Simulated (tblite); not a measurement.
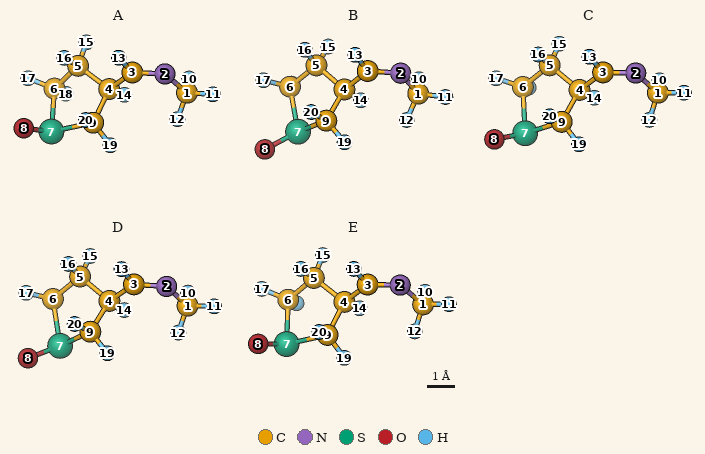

5 geometries from one relaxation of C₆H₁₁NOS, in shuffled order. A ball-and-stick model, seen at a tilt.

Computed with GFN2-xTB geometry optimisation, gas phase (tblite 0.8.0). 

### Put them in the order of the run, from the start to the converged end.

B, D, C, E, A. They are steps 0, 27, 44, 56, 100, at +12.9 kcal/mol, +1.57 kcal/mol, +0.86 kcal/mol, +0.40 kcal/mol relative to the last. Over 100 geometry steps the energy falls by 12.9 kcal/mol. The atom that moves furthest after the best rigid fit is O8 (1.17 Å). Largest moves by element: O 1.17 Å, H 0.60 Å, S 0.52 Å, C 0.25 Å, N 0.06 Å. Among the contacts that change: S7–O8 1.508 → 1.462 Å, S7–C9 1.829 → 1.870 Å, C6–S7 1.822 → 1.861 Å, C1–H10 1.123 → 1.093 Å. Bond angles that change, for instance: C4–C9–S7 97.7° → 108.5°, S7–C9–H20 111.7° → 105.1°, O8–S7–C9 111.5° → 105.5°. Among other motions, torsion angles change about C6–S7 by about 45°, C5–C6 by about 35°, S7–C9 by about 35°.

Cost: the GFN2-xTB geometry optimisation behind this (20 atoms in its input) took 0.94 s of wall time on one thread of Arm Neoverse V1, with a peak memory of 0.18 GiB. The host was shared with other jobs, which can slow a run.
